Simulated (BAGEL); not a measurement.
# CH4BFO (SMILES COBF): HF/3-21G (density fitting with qzvpp-jkfit)

Aim: the vertical ionisation energy of CH4BFO at HF/3-21G (density fitting with qzvpp-jkfit), from 2 runs. 

The results are computed with BAGEL 1.2.2.

5 further runs of the same task are left out: 3 that didn't finish, 2 set aside as unsound or not needed.

### Step 1. The system as given

The species is CH4BFO (8 atoms), meant as a singlet with charge 0. SMILES: `COBF`. Geometry: relaxed at PBE0-D4/def2-TZVP. This is one conformer, not always the lowest.

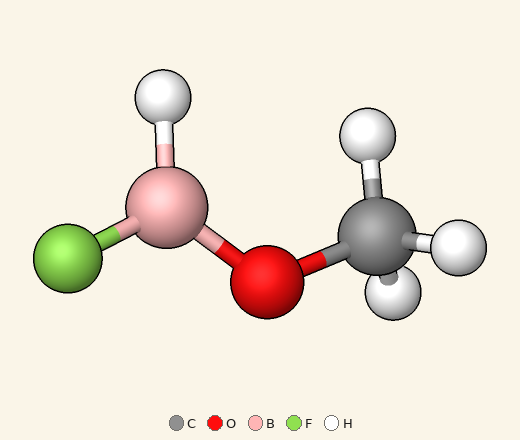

The structure, seen from a chosen angle (carbon grey, oxygen red, boron pink, fluorine green, hydrogen white).

### Step 2. The energy at HF/3-21G (density fitting with qzvpp-jkfit)

input.json

```json
{ "bagel" : [

{
  "title" : "molecule",
  "basis" : "3-21g",
  "df_basis" : "qzvpp-jkfit",
  "angstrom" : "true",
  "geometry" : [
    { "atom" : "C", "xyz" : [      -0.192200,       1.053800,      -0.054400 ] },
    { "atom" : "O", "xyz" : [       0.124300,      -0.158000,      -0.708000 ] },
    { "atom" : "B", "xyz" : [       0.270900,      -1.305800,      -0.034500 ] },
    { "atom" : "F", "xyz" : [       0.567600,      -2.393000,      -0.730600 ] },
    { "atom" : "H", "xyz" : [      -0.296900,       0.914100,       1.025000 ] },
    { "atom" : "H", "xyz" : [      -1.128700,       1.440000,      -0.460100 ] },
    { "atom" : "H", "xyz" : [       0.601100,       1.777800,      -0.248400 ] },
    { "atom" : "H", "xyz" : [       0.145900,      -1.386100,       1.155100 ] }
  ]
},

{ "title" : "hf" },

{ "title" : "print", "file" : "orbitals.molden", "orbitals" : "true" }

]}
```

Started as:

```bash
BAGEL_NUM_THREADS=1 BAGEL input.json > input.out
```

The log of the run:

```text
* using 1 threads per process

  ===============================================================
  ===============================================================

  *** Geometry ***

  { "atom" : "C", "xyz" : [     -0.363205,      1.991393,     -0.102801 ] },
  { "atom" : "O", "xyz" : [      0.234893,     -0.298577,     -1.337926 ] },
  { "atom" : "B", "xyz" : [      0.511927,     -2.467604,     -0.065196 ] },
  { "atom" : "F", "xyz" : [      1.072609,     -4.522115,     -1.380634 ] },
  { "atom" : "H", "xyz" : [     -0.561060,      1.727399,      1.936969 ] },
  { "atom" : "H", "xyz" : [     -2.132934,      2.721206,     -0.869463 ] },
  { "atom" : "H", "xyz" : [      1.135914,      3.359555,     -0.469408 ] },
  { "atom" : "H", "xyz" : [      0.275711,     -2.619349,      2.182823 ] },

  Number of auxiliary basis functions:      376

  Since a DF basis is specified, we compute 2- and 3-index integrals:
    o Being stored without compression. Storage requirement is 0.006 GB

  Number of basis functions:       44
  Number of electrons      :       32

    * METHOD: MOLECULE                             0.09

  *** RHF ***

  === Nuclear Repulsion ===
   113.0612883625

      * DIIS with orbital gradients will be used.

  === RHF iteration (3-21g) ===
      0       -237.85488822          0.02973124           0.02
      1       -237.94883135          0.01693566           0.02
      2       -237.98132638          0.00170824           0.02
      3       -237.98194537          0.00038493           0.02
      4       -237.98196623          0.00009050           0.02
      5       -237.98196861          0.00002067           0.02
      6       -237.98196874          0.00000744           0.02
      7       -237.98196876          0.00000205           0.02
      8       -237.98196876          0.00000047           0.02
      9       -237.98196876          0.00000014           0.02
     10       -237.98196876          0.00000008           0.02
     11       -237.98196876          0.00000001           0.02
     12       -237.98196876          0.00000000           0.02
    * SCF iteration converged.

    * Permanent dipole moment:
           (    0.284506,    -0.976771,    -0.775401) a.u.

    * METHOD: HF                                   0.28

    * METHOD: PRINT                                0.00

  ===============================================================
```

Run time: 0.54 s. Hardware: 1 thread of Arm Neoverse V2, shared host.

### Step 3. The doublet cation at the same level

Changes to input.json since step 2:

```diff
@@ -6,3 +6,3 @@
   "df_basis" : "qzvpp-jkfit",
-  "angstrom" : "true",
+  "angstrom" : true,
   "geometry" : [
@@ -19,5 +19,13 @@
 
-{ "title" : "hf" },
+{
+  "title" : "uhf",
+  "charge" : 1,
+  "nopen" : 1
+},
 
-{ "title" : "print", "file" : "orbitals.molden", "orbitals" : "true" }
+{
+  "title" : "print",
+  "file" : "orbitals.molden",
+  "orbitals" : true
+}
```

Started as:

```bash
BAGEL_NUM_THREADS=1 BAGEL input.json > input.out
```

The log of the run:

```text
* using 1 threads per process

  ===============================================================
  ===============================================================

  *** Geometry ***

  { "atom" : "C", "xyz" : [     -0.363205,      1.991393,     -0.102801 ] },
  { "atom" : "O", "xyz" : [      0.234893,     -0.298577,     -1.337926 ] },
  { "atom" : "B", "xyz" : [      0.511927,     -2.467604,     -0.065196 ] },
  { "atom" : "F", "xyz" : [      1.072609,     -4.522115,     -1.380634 ] },
  { "atom" : "H", "xyz" : [     -0.561060,      1.727399,      1.936969 ] },
  { "atom" : "H", "xyz" : [     -2.132934,      2.721206,     -0.869463 ] },
  { "atom" : "H", "xyz" : [      1.135914,      3.359555,     -0.469408 ] },
  { "atom" : "H", "xyz" : [      0.275711,     -2.619349,      2.182823 ] },

  Number of auxiliary basis functions:      376

  Since a DF basis is specified, we compute 2- and 3-index integrals:
    o Being stored without compression. Storage requirement is 0.006 GB

  Number of basis functions:       44
  Number of electrons      :       32

    * METHOD: MOLECULE                             0.09

  *** Open-shell HF ***

  === Nuclear Repulsion ===
   113.0612883625

      * DIIS with orbital gradients will be used.

  === UHF iteration (3-21g) ===
      0       -237.40336400          0.05505657           0.03
      1       -237.51693369          0.03648503           0.03
      2       -237.55030299          0.02143378           0.03
      3       -237.56848192          0.00561397           0.03
      4       -237.57721373          0.00348942           0.03
      5       -237.58151388          0.00110332           0.03
      6       -237.58182448          0.00024266           0.03
      7       -237.58183973          0.00020249           0.03
      8       -237.58184643          0.00003692           0.03
      9       -237.58185025          0.00001227           0.03
     10       -237.58185105          0.00000593           0.03
     11       -237.58185129          0.00000276           0.03
     12       -237.58185133          0.00000126           0.03
     13       -237.58185134          0.00000048           0.03
     14       -237.58185134          0.00000018           0.03
     15       -237.58185134          0.00000012           0.04
     16       -237.58185134          0.00000008           0.03
     17       -237.58185134          0.00000007           0.03
     18       -237.58185134          0.00000007           0.03
     19       -237.58185134          0.00000006           0.03
     20       -237.58185134          0.00000006           0.03
     21       -237.58185134          0.00000005           0.03
     22       -237.58185134          0.00000004           0.03
     23       -237.58185134          0.00000002           0.03
     24       -237.58185134          0.00000002           0.03
     25       -237.58185134          0.00000001           0.03
     26       -237.58185134          0.00000001           0.03
    * SCF iteration converged.

    * S^2 (UHF) is 0.7596

    * Permanent dipole moment:
           (    0.494287,    -2.013150,    -0.825879) a.u.

    * METHOD: UHF                                  0.98

    * METHOD: PRINT                                0.00

  ===============================================================
```

Wall time 1.2 s (1 thread of Arm Neoverse V2, shared host).

### Step 4. Results

Level: HF/3-21G (density fitting with qzvpp-jkfit).

```
                                          quantity          value
                      singlet CH4BFO: total energy  -237.98197 Eh
                     singlet CH4BFO: dipole moment         3.25 D
                       singlet CH4BFO: HOMO energy      -12.98 eV
                       singlet CH4BFO: LUMO energy        4.97 eV
                     singlet CH4BFO: HOMO–LUMO gap       17.95 eV
                      doublet cation: total energy  -237.58185 Eh
                              doublet cation: ⟨S²⟩          0.760
vertical ionisation energy (to the doublet cation)      10.888 eV
```

Removing an electron at fixed nuclei costs 10.89 eV (251 kcal/mol). −ε(HOMO) before ionisation, 12.98 eV, is 2.10 eV above this ionisation energy.
